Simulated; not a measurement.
# (MgS)3(BeTe)1 [001] superlattice, started as zinc blende: phonon inputs changed

Wanted: the effect of changed and faulty phonon settings on (MgS)3(BeTe)1 [001] superlattice, started as zinc blende.

Program: an electronic-structure code. Level of theory: DFT PBEsol, scalar-relativistic, plane waves, PAW. Results are calculated unless marked as measured.

The structure was built from a prototype and need not be the compound's stable phase.

In doubt: the program warns that the response may not be converged on this k-mesh, which bears on the force constants and all frequencies.

## 1. Starting point

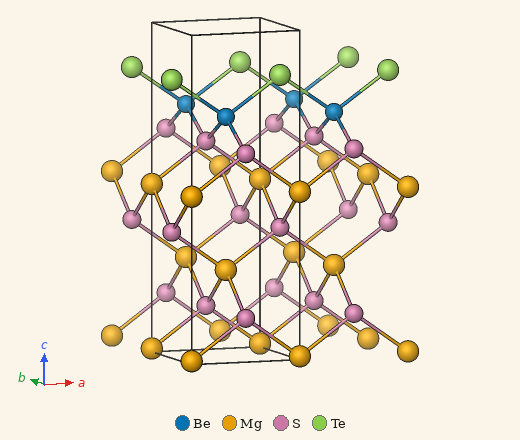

The starting structure, seen slightly off an axis (beryllium blue, magnesium orange, sulfur pink, tellurium green). 2×2×1 cells are drawn. Some periodic images of atoms are drawn too.

## 2. Modes at Γ

The cell comes from relaxations at this level that are not shown. The zone centre is the only wavevector solved here; it holds the modes that light can see, as far as symmetry allows. The response to a homogeneous field gives the Born charges and the dielectric tensor, and its change with displacement the Raman tensors.

The input, input.yaml:

```yaml
crystal:
  lattice:
    - [2.8305808198, 2.8305808198, 0.0]
    - [-2.7651440522, 2.7651440522, 0.0]
    - [0.0, 0.0, 11.4849940516]
  atoms:
    - { symbol: Be, position: [0.5, 0.5, 0.7255330534] }
    - { symbol: Mg, position: [0.0, 0.0, 0.0102481388] }
    - { symbol: Mg, position: [0.5, 0.5, 0.2607563456] }
    - { symbol: Mg, position: [0.0, 0.0, 0.5099211768] }
    - { symbol: S, position: [0.5, 0.0, 0.132941087] }
    - { symbol: S, position: [0.0, 0.5, 0.3825783061] }
    - { symbol: S, position: [0.5, 0.0, 0.6327418641] }
    - { symbol: Te, position: [0.0, 0.5, 0.8452800283] }
kpoints:
  mp_grid: { grid: [8, 8, 2] }
hamiltonian:
  xc: pbesol
scf:
  occupations: { method: fixed }
output:
  eigenvalues: true
phonons:
  method: dfpt
  dielectric: true
  rigid_motions: translations
  raman: true
```

Run with:

```bash
$ dft run input.yaml --threads 8 --pin off --max-ram 14336MiB --backend cpu --events-out ev --progress --plain --runs-dir out
```

Numbers of over 12 decimals in the logs are rounded to 6 here.

Output:

```text
Engine: dft, aarch64-unknown-linux-gnu
Pseudopotentials: kind: paw
Pseudopotential: Be, paw, valence charge 2, recommended cutoff 420 eV (normal), Be.paw
Pseudopotential: Mg, paw, valence charge 10, recommended cutoff 420 eV (normal), Mg.paw
Pseudopotential: S, paw, valence charge 6, recommended cutoff 420 eV (normal), S.paw
Pseudopotential: Te, paw, valence charge 16, recommended cutoff 420 eV (normal), Te.paw
Functional definition: PBEsol
  exchange = pbesol_x
  correlation = pbesol_c
Crystal: 8 atoms, lattice volume = 179.785 Å³
Basis set: ecut = 420 eV, 3539 PW (Γ), exchange–correlation on 54×54×160 points (8 copies of the dense FFT grid, shifted against one another)
Bands: 41, of which v1, the nominal top of the filled ones, is band 33 counted from 1 (32 counted from 0)
Symmetry: 4 space group operations
k-points: 68 of 128 (irreducible under 1 space group operation, time reversal used)
Non-local potential: Be, projectors of the file, l = 0: 2, l = 1: 2, l = 2: 1
Non-local potential: Mg, projectors of the file, l = 0: 3, l = 1: 2, l = 2: 1
Non-local potential: S, projectors of the file, l = 0: 2, l = 1: 2, l = 2: 2
Non-local potential: Te, projectors of the file, l = 0: 2, l = 1: 2, l = 2: 2, l = 3: 2
PAW form: soft (Blöchl's): semilocal exchange-correlation on the pseudo side does not see the compensation charge
PAW frozen core: Be, regenerated for the run's functional, and the local potential with it (the file was generated under x = pbe(κ = 0.804, μ = 0.219515), c = pbe(β = 0.066725))
PAW frozen core: Mg, regenerated for the run's functional, and the local potential with it (the file was generated under x = pbe(κ = 0.804, μ = 0.219515), c = pbe(β = 0.066725))
PAW frozen core: S, regenerated for the run's functional, and the local potential with it (the file was generated under x = pbe(κ = 0.804, μ = 0.219515), c = pbe(β = 0.066725))
PAW frozen core: Te, regenerated for the run's functional, and the local potential with it (the file was generated under x = pbe(κ = 0.804, μ = 0.219515), c = pbe(β = 0.066725))
PAW one-centre angular grid: Be, 110 points (default); XC on 64 Gauss nodes
PAW one-centre angular grid: Mg, 110 points (default); XC on 64 Gauss nodes
PAW one-centre angular grid: S, 110 points (default); XC on 64 Gauss nodes
PAW one-centre angular grid: Te, 590 points (default); XC on 64 Gauss nodes
Initial density: superposition of atomic densities (neutral atoms: chi_scale 0, normalization atom), corrected by the library's trained network
Initial wavefunctions: pseudopotential atomic-orbital guess
Functional: x = pbesol(κ = 0.804, μ = 0.123457), c = pbesol(β = 0.046)
SCF iter   1: F=—  HF=-15391.467022 eV  |F-HF|=—  |Δ(HF+E_count)|=         —  Δρ=3.37e-3  dr2=3.57e-2  ethr=1.77e-3  ⟨swp⟩=5.2  Hψ=10551  notcnv=0  defer=385
preconditioner: auto → Resta (q_TF=auto, 2.309 Å⁻¹)  ε∞=3.8  [insulator: Δε(μ)=1.299 eV  Ē_g=9.422 eV  n_scr=40 (ndim 8)  ℏωp=15.7 eV  f_vac=0.014  ε∞_Penn≈3.8]
SCF iter   2: F=—  HF=-15391.457938 eV  |F-HF|=—  |Δ(HF+E_count)|=   9.08e-3  Δρ=1.35e-3  dr2=6.15e-3  ethr=5.41e-5  ⟨swp⟩=2.6  Hψ=4188  notcnv=0  defer=408
SCF iter   3: F=—  HF=-15391.456530 eV  |F-HF|=—  |Δ(HF+E_count)|=   1.41e-3  Δρ=4.27e-4  dr2=5.28e-4  ethr=9.31e-6  ⟨swp⟩=2.9  Hψ=3828  notcnv=0  defer=408
SCF iter   4: F=—  HF=-15391.456521 eV  |F-HF|=—  |Δ(HF+E_count)|=   8.40e-6  Δρ=1.54e-4  dr2=8.10e-5  ethr=8.00e-7  ⟨swp⟩=2.1  Hψ=3496  notcnv=0  defer=408
SCF iter   5: F=—  HF=-15391.456540 eV  |F-HF|=—  |Δ(HF+E_count)|=   1.89e-5  Δρ=4.04e-5  dr2=3.60e-6  ethr=1.23e-7  ⟨swp⟩=2.0  Hψ=3496  notcnv=0  defer=366
SCF iter   6: F=—  HF=-15391.456541 eV  |F-HF|=—  |Δ(HF+E_count)|=   1.26e-6  Δρ=1.29e-5  dr2=4.72e-7  ethr=5.45e-9  ⟨swp⟩=2.0  Hψ=4097  notcnv=0  defer=293
SCF iter   7: F=—  HF=-15391.456542 eV  |F-HF|=—  |Δ(HF+E_count)|=   2.77e-7  Δρ=3.16e-6  dr2=2.87e-8  ethr=7.15e-10  ⟨swp⟩=2.0  Hψ=4021  notcnv=0  defer=293
SCF iter   8: F=—  HF=-15391.456542 eV  |F-HF|=—  |Δ(HF+E_count)|=   1.96e-8  Δρ=8.91e-7  dr2=1.97e-9  ethr=4.35e-11  ⟨swp⟩=2.0  Hψ=4021  notcnv=0  defer=293
SCF iter   9: F=—  HF=-15391.456542 eV  |F-HF|=—  |Δ(HF+E_count)|=  6.09e-10  Δρ=2.46e-7  dr2=1.84e-10  ethr=2.98e-12  ⟨swp⟩=2.0  Hψ=4021  notcnv=0  defer=293
SCF iter  10: F=-15391.456542 eV  HF=-15391.456542 eV  |F-HF|=1.82e-12  |Δ(HF+E_count)|=  5.46e-11  Δρ=6.20e-8  dr2=1.18e-11  ethr=1.00e-12  ⟨swp⟩=16.9  Hψ=19934  notcnv=0
SCF 1 converged in 10 iterations: F = -15391.456542 eV  dr2 = 1.18e-11
  greatest PAW one-centre occupation: 1.000 electrons in one spin orbital (limit 2), on the Mg atom at site 3 (counted from 0), in its partial waves of l = 0
DFPT response loops at Γ: preconditioner auto → Resta (q_TF=auto, 2.309 Å⁻¹)  ε∞=7.0 (no band partly filled); β = 1.00, the filter's whole step (`scf.mixing.beta` (0.50) is not read by the response loops at its default; to damp them type it under 1.00, their step now; it binds the ground state too); Broyden in place of MSR1
── the response to a field inside a basis, on 12×12×4 k-points: an SCF that follows is theirs, and a resumed run solves both again ──
Bands: 34, of which v1, the nominal top of the filled ones, is band 33 counted from 1 (32 counted from 0)
k-points: 72 of 576 (time reversal used)
Initial density: handed on by an earlier stage of this run
Initial wavefunctions: pseudopotential atomic-orbital guess (no wavefunctions were taken with the density)
Eigensolver: Dense (72 Hₖ)
SCF iter   1: F=—  HF=-15391.371832 eV  |F-HF|=—  |Δ(HF+E_count)|=         —  Δρ=2.82e-4  dr2=4.46e-5  ethr=1.00e-1
preconditioner: auto → Resta (q_TF=auto, 2.309 Å⁻¹)  ε∞=4.8  [insulator: Δε(μ)=1.449 eV  Ē_g=8.031 eV  n_scr=40 (ndim 8)  ℏωp=15.7 eV  f_vac=0.012  ε∞_Penn≈4.8]
SCF iter   2: F=—  HF=-15391.371859 eV  |F-HF|=—  |Δ(HF+E_count)|=   2.75e-5  Δρ=1.51e-4  dr2=1.41e-5  ethr=6.76e-8
SCF iter   3: F=—  HF=-15391.371872 eV  |F-HF|=—  |Δ(HF+E_count)|=   1.27e-5  Δρ=1.45e-5  dr2=3.50e-7  ethr=2.14e-8
SCF iter   4: F=—  HF=-15391.371872 eV  |F-HF|=—  |Δ(HF+E_count)|=   1.26e-7  Δρ=3.78e-6  dr2=2.95e-8  ethr=5.30e-10
SCF iter   5: F=—  HF=-15391.371872 eV  |F-HF|=—  |Δ(HF+E_count)|=   2.84e-8  Δρ=8.86e-7  dr2=2.19e-9  ethr=4.46e-11
SCF iter   6: F=—  HF=-15391.371872 eV  |F-HF|=—  |Δ(HF+E_count)|=   1.61e-9  Δρ=2.74e-7  dr2=2.06e-10  ethr=3.31e-12
SCF iter   7: F=-15391.371872 eV  HF=-15391.371872 eV  |F-HF|=1.82e-12  |Δ(HF+E_count)|=  1.58e-10  Δρ=5.79e-8  dr2=7.84e-12  ethr=1.00e-12
SCF 1 converged in 7 iterations: F = -15391.371872 eV  dr2 = 7.84e-12
[...]
k-point 2: bands = [... 29 lower, 3.3126, 4.0312, 4.6880, 4.8034, 7.3639, 7.9454, 8.5962, 9.1901, ... 4 higher]
  k-point 67: bands = [... 29 lower, 2.4126, 2.4144, 2.9249, 2.9656, 7.7025, 7.9695, 8.5400, 8.5612, ... 4 higher]
--- Phonons (Γ-DFPT): 16 representative perturbations + reference, on 68 of 128 k-points (Σ response iterations 50) ---
  k mesh reduced under 1 symmetry operation, with k and −k counted as one. Each operation leaves every solved perturbation unchanged. A smaller set is not considered because the run solves the response to a homogeneous field
  ASR residual: 9.397e-5 → 0.000e0 eV/Å²; symmetrization residual: 5.607e-6 eV/Å²
  ASR residual per site (eV/Å²): 9.40e-5 2.21e-5 1.46e-5 9.50e-6 3.42e-5 7.00e-5 7.67e-5 6.03e-6
  Γ frequencies (cm⁻¹): 0.00 0.00 0.00 62.83 66.21 93.41 96.54 121.12 124.17 132.46 179.77 241.80 258.14 297.81 322.70 327.22 328.32 332.22 334.31 342.67 367.26 389.37 448.22 500.87
  ε∞ (high-frequency dielectric tensor):
        5.020877    -0.002797     0.000000
       -0.002797     5.020877     0.000000
        0.000000     0.000000     4.854697
  ε⁰ (static dielectric tensor: ions relaxed, cell fixed):
        8.200806    -0.851673     0.000000
       -0.851673     8.200806     0.000000
        0.000000     0.000000     7.350138
  ε⁰ − ε∞ (ionic part):
        3.179929    -0.848876     0.000000
       -0.848876     3.179929     0.000000
        0.000000     0.000000     2.495440
  softest optical mode at Γ: 62.83 cm⁻¹; the repairs (sum rule, projections) moved no ω² at Γ by more than (2.63 cm⁻¹)²
  Born effective charges Z* (e; rows j = field, columns β = displacement):
    site 0:
         1.91578   -0.11382   -0.00000
        -0.11382    1.91578    0.00000
        -0.00000    0.00000    1.06512
    site 1:
         1.76231    0.02412   -0.00000
         0.02412    1.76231   -0.00000
         0.00000    0.00000    1.99960
    site 2:
         1.87508    0.00378   -0.00000
         0.00378    1.87508    0.00000
        -0.00000    0.00000    2.19582
    site 3:
         1.85570    0.00351   -0.00000
         0.00351    1.85570   -0.00000
        -0.00000    0.00000    2.21324
    site 4:
        -1.94043    0.00144   -0.00000
         0.00144   -1.94043   -0.00000
         0.00000    0.00000   -2.17289
    site 5:
        -1.89686   -0.02450    0.00000
        -0.02450   -1.89686   -0.00000
        -0.00000    0.00000   -2.22476
    site 6:
        -2.13193    0.35000    0.00000
         0.35000   -2.13193   -0.00000
         0.00000   -0.00000   -1.63773
    site 7:
        -1.43966   -0.24453   -0.00000
        -0.24453   -1.43966   -0.00000
         0.00000   -0.00000   -1.43840
  Z* charge neutrality: 1.321e-2 e pre-enforcement
  solved inside a basis spanned on kpoints, on 12×12×4 k-points: ε∞ is read to err by 2.3e-2, Z* by 2.1e-2 e (field_mesh: kpoints solves on kpoints); Z* is corrected for what the basis lacks
  Raman tensors (in the event stream and the table raman_tensors.tsv): an entry may err by 3.8e0 Å², one of the second-order susceptibility by 3.3e0 pm/V (basis, points and sum rule); their sum over the sites missed zero by 1.736e-3 Å² ahead of its enforcement
  optical modes at Γ without the LO–TO term, one row a degenerate level:
      ω (cm⁻¹)  modes    IR ((D/Å)²/amu)  static Raman (Å⁴/amu)  depolarisation
         62.83      1             0.0012                 0.5562           0.750
         66.21      1             0.0503                 0.0455           0.750
         93.41      1             0.0499                 0.0776           0.750
         96.54      1             0.0200                 0.0281           0.750
        121.12      1             0.1141                 2.0873           0.750
        124.17      1             0.0289                 3.0115           0.750
        132.46      1             0.0353                 9.7594           0.082
        179.77      1             0.0214                 2.5923           0.737
        241.80      1             2.2266                 6.5886           0.750
        258.14      1             0.0179                31.5456           0.074
        297.81      1            12.5662                28.7111           0.750
        322.70      1             4.9945                 4.5728           0.750
        327.22      1             3.2191                 0.9245           0.750
        328.32      1            10.0044                 9.5494           0.750
        332.22      1            16.4040                24.7004           0.421
        334.31      1             5.3681                 1.4186           0.750
        342.67      1             6.0782                10.2954           0.750
        367.26      1             6.9668                10.4082           0.264
        389.37      1             0.0679                59.4822           0.025
        448.22      1            11.3328                56.9055           0.750
        500.87      1             1.6763               261.9696           0.029
  optical modes at Γ + LO–TO along q̂ = [1.0000, 0.0000, 0.0000]:
      ω (cm⁻¹)  modes    IR ((D/Å)²/amu)  static Raman (Å⁴/amu)  depolarisation
         62.84      1             0.0010                 0.5546           0.750
         66.48      1             0.0293                 0.0870           0.750
         93.59      1             0.0303                 0.1314           0.750
         96.61      1             0.0147                 0.0302           0.750
        121.44      1             0.0930                 2.1013           0.750
        124.26      1             0.0145                 3.3070           0.750
        132.46      1             0.0353                 9.7594           0.082
        179.77      1             0.0214                 2.5923           0.737
        244.15      1             0.9021                 2.9825           0.750
        258.14      1             0.0179                31.5456           0.074
        305.26      1             4.9300                13.2979           0.750
        323.91      1             2.1632                 1.7805           0.750
        327.48      1             3.7495                 2.1596           0.750
        332.22      1            16.4040                24.7004           0.421
        332.40      1             8.4848                 6.7250           0.750
        339.81      1             3.1315                 6.8885           0.750
        367.26      1             6.9668                10.4082           0.264
        383.24      1            14.1213                13.1359           0.750
        389.37      1             0.0679                59.4822           0.025
[...]
optical modes at Γ + LO–TO along q̂ = [0.0000, 1.0000, 0.0000]:
      ω (cm⁻¹)  modes    IR ((D/Å)²/amu)  static Raman (Å⁴/amu)  depolarisation
[...]
optical modes at Γ + LO–TO along q̂ = [0.0000, 0.0000, 1.0000]:
      ω (cm⁻¹)  modes    IR ((D/Å)²/amu)  static Raman (Å⁴/amu)  depolarisation
[...]
258.17      1             0.0037                30.9925           0.072
        297.81      1            12.5662                28.7111           0.750
        322.70      1             4.9945                 4.5728           0.750
        327.22      1             3.2191                 0.9245           0.750
        328.32      1            10.0044                 9.5494           0.750
        334.31      1             5.3681                 1.4186           0.750
        342.67      1             6.0782                10.2954           0.750
        353.48      1             1.1315                20.8962           0.160
        389.15      1             0.0719                59.6518           0.037
        418.27      1            19.2686                14.5999           0.741
        448.22      1            11.3328                56.9055           0.750
        507.79      1             4.6927               292.2694           0.042
[key lines of the parts left out:]
SCF converged after 10 iterations
Free energy (F): -15391.456542 eV
Fermi energy:    5.704566 eV
```

Wall time 9.3 min (8 threads of Arm Neoverse V1, shared host); peak memory 3.3 GiB; 69 min of CPU time.

This step gave:

| Item | Value |
| --- | --- |
| gap on the k-mesh | 1.208 eV |
| volume per atom | 22.47 Å³ |
| sum-rule residual before enforcement | 9.40e-5 eV/Å² |
| miss of the charge sum rule | 0.01321 e |
| estimated error of the dielectric tensor | 0.02329 |
| estimated error of the Born charges | 0.02132 e |
| point group | mm2 |
| highest optical mode at the zone centre (no LO-TO term) | 500.9 cm⁻¹ |
| lowest optical zone-centre mode | 62.83 cm⁻¹ |
| mean high-frequency dielectric constant | 4.965 |
| largest Born charge (third of the trace) | -2.018 e |
| mean static dielectric constant | 7.917 |
| top of the zone-centre spectrum with the field | 507.8 cm⁻¹ |

Without the LO-TO term. Patterns of degenerate modes are one choice out of their space. The modes at Γ (shares of kinetic energy by element, %):

| mode | frequency (cm⁻¹) | symmetry | Be % | Mg % | S % | Te % |
| --- | --- | --- | --- | --- | --- | --- |
| 1 | 0.0 | acoustic | 3 | 24 | 31 | 42 |
| 2 | 0.0 | acoustic | 3 | 24 | 31 | 42 |
| 3 | 0.0 | acoustic | 3 | 24 | 31 | 42 |
| 4 | 62.8 | B2 | 3 | 28 | 34 | 36 |
| 5 | 66.2 | B1 | 0 | 31 | 32 | 37 |
| 6 | 93.4 | B1 | 2 | 42 | 55 | 1 |
| 7 | 96.5 | B2 | 0 | 46 | 49 | 5 |
| 8 | 121.1 | B2 | 0 | 45 | 42 | 12 |
| 9 | 124.2 | B1 | 23 | 10 | 63 | 4 |
| 10 | 132.5 | A1 | 0 | 24 | 30 | 46 |
| 11 | 179.8 | A1 | 2 | 32 | 66 | 0 |
| 12 | 241.8 | B1 | 0 | 83 | 1 | 16 |
| 13 | 258.1 | A1 | 2 | 9 | 81 | 8 |
| 14 | 297.8 | B1 | 72 | 0 | 28 | 0 |
| 15 | 322.7 | B1 | 0 | 54 | 46 | 0 |
| 16 | 327.2 | B2 | 0 | 52 | 48 | 0 |
| 17 | 328.3 | B1 | 1 | 55 | 44 | 0 |
| 18 | 332.2 | A1 | 0 | 73 | 25 | 1 |
| 19 | 334.3 | B2 | 0 | 54 | 46 | 0 |
| 20 | 342.7 | B2 | 2 | 51 | 47 | 1 |
| 21 | 367.3 | A1 | 2 | 72 | 26 | 0 |
| 22 | 389.4 | A1 | 1 | 64 | 33 | 1 |
| 23 | 448.2 | B2 | 92 | 1 | 3 | 5 |
| 24 | 500.9 | A1 | 89 | 2 | 8 | 1 |

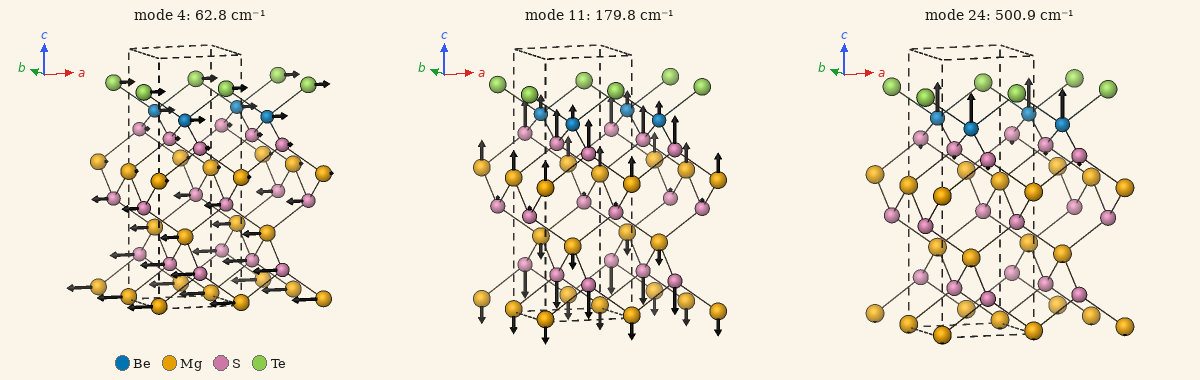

Displacement patterns of modes 4, 11 and 24 at Γ; arrows are exaggerated. 2×2×1 cells are drawn. Some periodic images of atoms are drawn too.

Before it was imposed, the acoustic sum rule was missed by 9.4e-5 eV/Å² and the charge sum rule by 0.013 e. Small misses are needed for a sound result but don't prove that mesh and cutoff are converged. The lowest optical mode is real, 62.8 cm⁻¹.

The log warns of the k mesh: “the force constants stand on the 8×8×2 k-mesh, whose period is 11.91 times the interband length at k = (0.0000, 0.0000, 0.0000), direct gap 1.455 eV, under 14: take them and everything formed from them as unconverged”.

(Part 1 of 2 ends here.)

[Logs are printed without paths, hosts, clocks, repeated set-up lines and the standing remarks that a program may print on its own settings, such as how far it seeks lower states.]

[Hosts, paths, dates, database ids (printed as entryN), source tags and the programs' standing remarks are cut or masked in the printed files.]
